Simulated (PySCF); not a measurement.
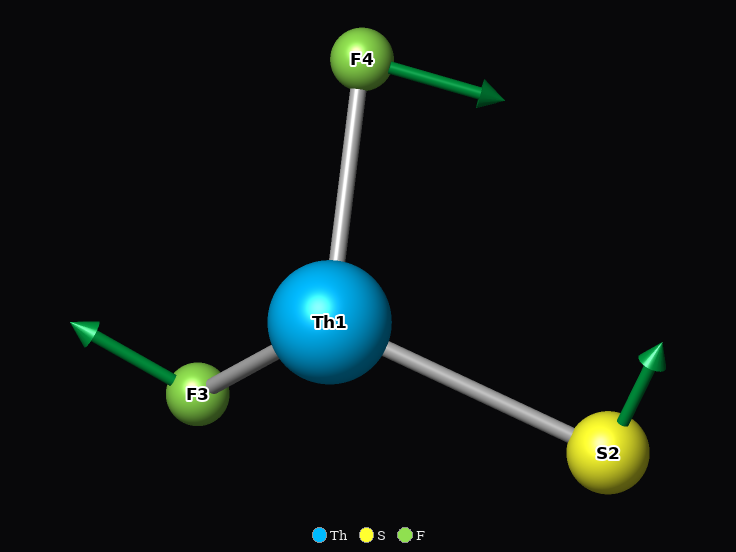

The arrows show one normal mode. Charge 0, singlet. Harmonic vibrations computed with RKS-based PBE, Th Stuttgart RSC 1997 with ECP60, S def2-SVP, F def2-SVP; scalar-relativistic core potentials; density fitting (PySCF 2.14.0) at a stationary point of the same level.

Q: What kind of motion is it?

A: Mostly F–Th–S bending.

Q: At what wavenumber does it lie?

A: 117 cm⁻¹, symmetry a'' in Cs, infrared intensity 5.9 km/mol; it is mode 2 of 6 counted from the lowest.

The search tried a few shapes and spins; others may lie lower.

Timing: the PySCF run behind this (4 atoms in its input) needed 83 s of wall time on 4 threads of Intel Xeon 6975P-C (Granite Rapids). The host was shared with other jobs.
